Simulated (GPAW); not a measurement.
# Screening of a field by alpha-Ga2Se3 ferroelectric layer monolayer, part 2 of 2

Aim: the dipole that a field along the normal induces in alpha-Ga2Se3 ferroelectric layer monolayer.

GPAW 26.7.0; GPAW, PAW setups; layer in a repeated cell with vacuum, relaxation of atoms and in-plane cell (the session's first sound run).

So far. Step 4 (In a field): The dipole is now -0.197 e Å, against -0.081 in the run without a field. Step 5 (Field on): The dipole is now -0.139 e Å, against -0.081 in the run without a field.

## (8) In a field

Level of this step: GPAW, PAW setups; slab in vacuum (GPAW).

Input file run.py:

```python
import json
import numpy as np
from ase import Atoms
from gpaw import GPAW, PW
from gpaw.external import ConstantElectricField

slab = Atoms(
    ['Se', 'Ga', 'Se', 'Ga', 'Se'],
    positions=[
        [0.00000, 0.00000, 7.00000],
        [0.00000, 2.21846, 8.15283],
        [0.00000, 2.21846, 10.52632],
        [1.92124, 1.10922, 12.11846],
        [-0.00000, 0.00000, 13.37300]],
    cell=[[3.84247, 0.0, 0.0], [-1.92124, 3.32768, 0.0], [0.0, 0.0, 20.373]],
    pbc=[True, True, False])

slab.calc = GPAW(mode=PW(400), xc='PBE', kpts={'size': (9, 9, 1), 'gamma': True},
                 occupations={'name': 'fermi-dirac', 'width': 0.05}, nbands='200%',
                 convergence={'density': 1e-05}, maxiter=200,
                 poissonsolver={'dipolelayer': 'xy'},
                 external=ConstantElectricField(0.1, [0, 0, 1]),
                 symmetry={'tolerance': 1e-3}, txt='slab.txt')
result = {}
energy = slab.get_potential_energy()
fermi = slab.calc.get_fermi_level()
v = slab.calc.get_electrostatic_potential().mean((0, 1)) - fermi
n = slab.calc.get_pseudo_density().mean((0, 1))
L = slab.cell[2, 2]
z = np.arange(len(v)) * L / len(v)
low, high = slab.positions[:, 2].min(), slab.positions[:, 2].max()
below, above = np.interp([low - 4.8, high + 4.8], z, v)
slopes = [np.interp(x, z, np.gradient(v, z)) for x in (low - 4.8, high + 4.8)]
eps = np.array([[slab.calc.get_eigenvalues(k, s) for k in range(len(slab.calc.get_ibz_k_points()))]
                for s in range(slab.calc.get_number_of_spins())]) - fermi
top, bottom = eps[eps < 0].max(), eps[eps > 0].min()
dipole = slab.get_dipole_moment()[2]
print(f'energy {energy:.4f} eV, Fermi level {fermi:.4f} eV, dipole {dipole:.5f} e A')
print(f'potential 4.8 A off the faces, from the Fermi level: lower {below:.4f} eV, upper {above:.4f} eV')
print(f'slope of the potential there: lower {slopes[0]:.5f}, upper {slopes[1]:.5f} eV/A')
print(f'nearest levels on the mesh: {top:.4f} and {bottom:.4f} eV')
print('magnetic moment', round(slab.get_magnetic_moment(), 3))
result.update(energy=energy, fermi=fermi, dipole=dipole, below=below, above=above, slopes=slopes, edges=[top, bottom],
              z=z.tolist(), v=v.tolist(), n=n.tolist(), positions=slab.positions.tolist(),
              forces=slab.get_forces(apply_constraint=False).tolist(), moments=slab.get_magnetic_moments().tolist())
json.dump(result, open('result.json', 'w'))
```

Started as:

```console
> OMP_NUM_THREADS=1 OPENBLAS_NUM_THREADS=1 python run.py
```

Output:

```text
energy -18.8423 eV, Fermi level -0.3796 eV, dipole -0.02255 e A
potential 4.8 A off the faces, from the Fermi level: lower 4.8417 eV, upper 5.1609 eV
slope of the potential there: lower -0.00007, upper 0.00002 eV/A
nearest levels on the mesh: -0.5174 and 0.3972 eV
magnetic moment 0.0
```

The job ended after 62 s (1 thread of Intel Xeon Platinum 8375C at 2.90GHz (Ice Lake), shared host; peak memory 0.3 GiB).

The electrostatic potential energy of an electron (without an applied field's), less the Fermi level, planar mean oscillates, so the rows of the table below give means over windows of 1.8 Å about each position, cut where the curve ends. Its maxima inside the range that stand out by 2 % of the span (Å: eV): 7.6: -7.98, 9.4: 2.23, 11.4: -2.34, 12.6: -6.04. Its minima: 7.0: -15.6, 8.1: -9.61, 10.5: -13.6, 12.1: -8.89, 13.4: -14.7.

Electrostatic potential energy of an electron (without an applied field's), less the Fermi level, planar mean against z; means over each step:

| z (Å) | electrostatic potential energy of an electron (without an applied field's), less the Fermi level, planar mean (eV) |
| --- | --- |
| 0.90 | 4.86 |
| 2.70 | 4.84 |
| 4.50 | 4.77 |
| 6.30 | -3.33 |
| 8.10 | -7.15 |
| 9.90 | -3.85 |
| 11.70 | -5.87 |
| 13.50 | -6.70 |
| 15.30 | 4.79 |
| 17.10 | 5.16 |
| 18.90 | 5.16 |

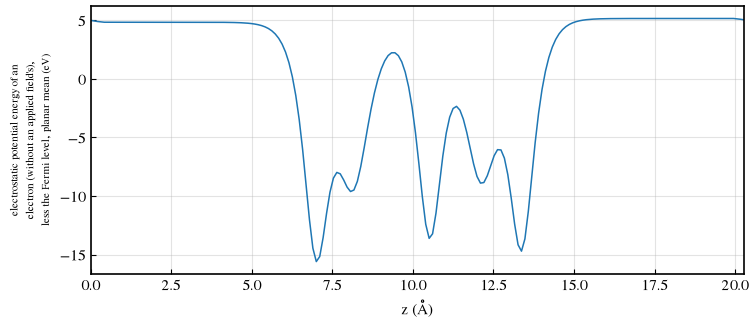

Electrostatic potential energy of an electron (without an applied field's), less the Fermi level, planar mean, plotted against z.

The dipole is now -0.0225 e Å, against -0.081 in the run without a field.

## (9) Field on

Edit run.py of step 8 so:

```diff
@@ -21,3 +21,3 @@
                  poissonsolver={'dipolelayer': 'xy'},
-                 external=ConstantElectricField(0.1, [0, 0, 1]),
+                 external=ConstantElectricField(0.2, [0, 0, 1]),
                  symmetry={'tolerance': 1e-3}, txt='slab.txt')
```

Output:

```text
energy -18.8430 eV, Fermi level -0.3832 eV, dipole 0.03572 e A
potential 4.8 A off the faces, from the Fermi level: lower 5.2581 eV, upper 4.7526 eV
slope of the potential there: lower -0.00011, upper 0.00000 eV/A
nearest levels on the mesh: -0.5041 and 0.3838 eV
magnetic moment 0.0
```

The job ended after 59 s (1 thread; peak memory 0.3 GiB).

The dipole is now 0.0357 e Å, against -0.081 in the run without a field.

## (10) In a field

Edit run.py of step 9 so:

```diff
@@ -21,3 +21,3 @@
                  poissonsolver={'dipolelayer': 'xy'},
-                 external=ConstantElectricField(0.2, [0, 0, 1]),
+                 external=ConstantElectricField(0.3, [0, 0, 1]),
                  symmetry={'tolerance': 1e-3}, txt='slab.txt')
```

Output:

```text
energy -18.8495 eV, Fermi level -0.3878 eV, dipole 0.09405 e A
potential 4.8 A off the faces, from the Fermi level: lower 5.6767 eV, upper 4.3455 eV
slope of the potential there: lower -0.00015, upper -0.00002 eV/A
nearest levels on the mesh: -0.4905 and 0.3701 eV
magnetic moment 0.0
```

Wall time 72 s (1 thread); peak memory 0.3 GiB.

The dipole is now 0.0941 e Å, against -0.081 in the run without a field.

## (11) The series

The members are put on one axis.

This step: induced dipole against applied field (GPAW 26.7.0).

Table of dipole along the normal by field:

```
field (V/Å)  dipole along the normal (e·Å)
     -0.200                         -0.197
     -0.100                         -0.139
     -0.050                         -0.110
      0.000                        -0.0808
      0.050                        -0.0517
      0.100                        -0.0225
      0.200                         0.0357
      0.300                         0.0941
```

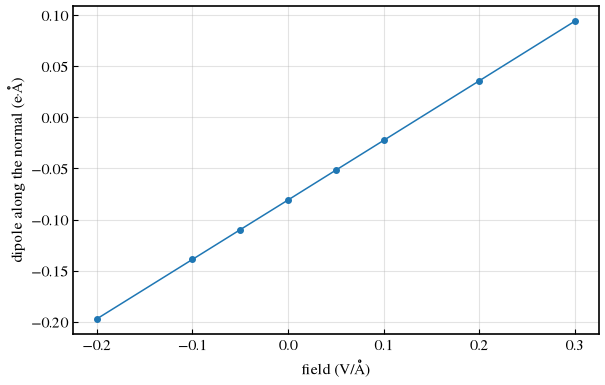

Dipole along the normal, plotted against field.

## (12) A changed run

One more run, with changed settings.

This step: GPAW, PAW setups; slab in vacuum (GPAW 26.7.0).

Edit run.py of step 10 so:

```diff
@@ -4,3 +4,2 @@
 from gpaw import GPAW, PW
-from gpaw.external import ConstantElectricField
 
@@ -18,6 +17,5 @@
 slab.calc = GPAW(mode=PW(400), xc='PBE', kpts={'size': (9, 9, 1), 'gamma': True},
-                 occupations={'name': 'fermi-dirac', 'width': 0.05}, nbands='200%',
-                 convergence={'density': 1e-05}, maxiter=200,
+                 occupations={'name': 'fermi-dirac', 'width': 1.0}, nbands='200%',
+                 convergence={'density': 1e-05}, maxiter=100,
                  poissonsolver={'dipolelayer': 'xy'},
-                 external=ConstantElectricField(0.3, [0, 0, 1]),
                  symmetry={'tolerance': 1e-3}, txt='slab.txt')
```

Output:

```text
energy -18.0918 eV, Fermi level -0.3407 eV, dipole -0.01681 e A
potential 4.8 A off the faces, from the Fermi level: lower 5.0430 eV, upper 5.2858 eV
slope of the potential there: lower -0.04110, upper 0.03367 eV/A
nearest levels on the mesh: -1.1098 and 0.3452 eV
magnetic moment 0.0
```

Wall time 29 s (1 thread); peak memory 0.21 GiB.

The run finished. A setting was moved off its sound value on purpose, so it serves as a test and not as the result.

The fault put into the input: a smearing of electronvolts (width = 1.0).

Side by side:

```csv
quantity,this run,sound run,difference
dipole along the normal (e·Å),-0.016813,-0.080845,0.0640
```

One result that differs is the dipole along the normal, -0.0168 e·Å against -0.0808 e·Å.

## (13) Results

```yaml
work_function_upper_and_lower_face_fermi_level_placed_in_the_gap_by_the_smearing: 5.571 and 4.427 eV
ionisation_energy_from_the_upper_face_highest_filled_level_on_the_mesh: 6.10 eV
electron_affinity_from_the_upper_face_lowest_empty_kohn_sham_level_on_the_mesh: 5.16 eV
dipole_along_the_normal: -0.0808 e Å
induced_dipole_per_field: 0.582 e Å per V/Å
out_of_plane_polarisability_per_area_alpha_eps_0_a: 8.24 Å
```

The field induces 0.582 e Å per V/Å, a polarisable thickness α/(ε0 A) of 8.24 Å beside 6.37 Å between the outermost nuclei. A perfect conductor would give the distance between its two image planes; a dielectric of thickness t gives t(1 - 1/ε). The two faces differ by 1.1 eV, the step that the slab's dipole makes (e p/(ε0 A) gives 1.1 eV), so the dipole layer is needed. The levels nearest the Fermi level on the mesh lie 0.941 eV apart, so the slab is gapped there: the smearing puts the Fermi level inside the gap, and from either face the ionisation energy is the work function plus 0.53 eV. Both are Kohn-Sham levels on the mesh, and semilocal gaps are too small, so the affinity tends to come out too large and the ionisation energy too small. The induced dipole is linear in the field over this range. The relaxation of atoms and cell ran in a fully periodic cell without the dipole layer, so the atoms of this polar layer felt a small spurious field. The layer's cell and atoms come from the relaxation; spin-orbit coupling and temperature are left out.

[Logs are printed without paths, hosts, clocks, repeated set-up lines and the standing remarks that a program may print on its own settings, such as how far it seeks lower states.]

[Hosts, paths, dates, database ids (printed as entryN), source tags and the programs' standing remarks are cut or masked in the printed files.]
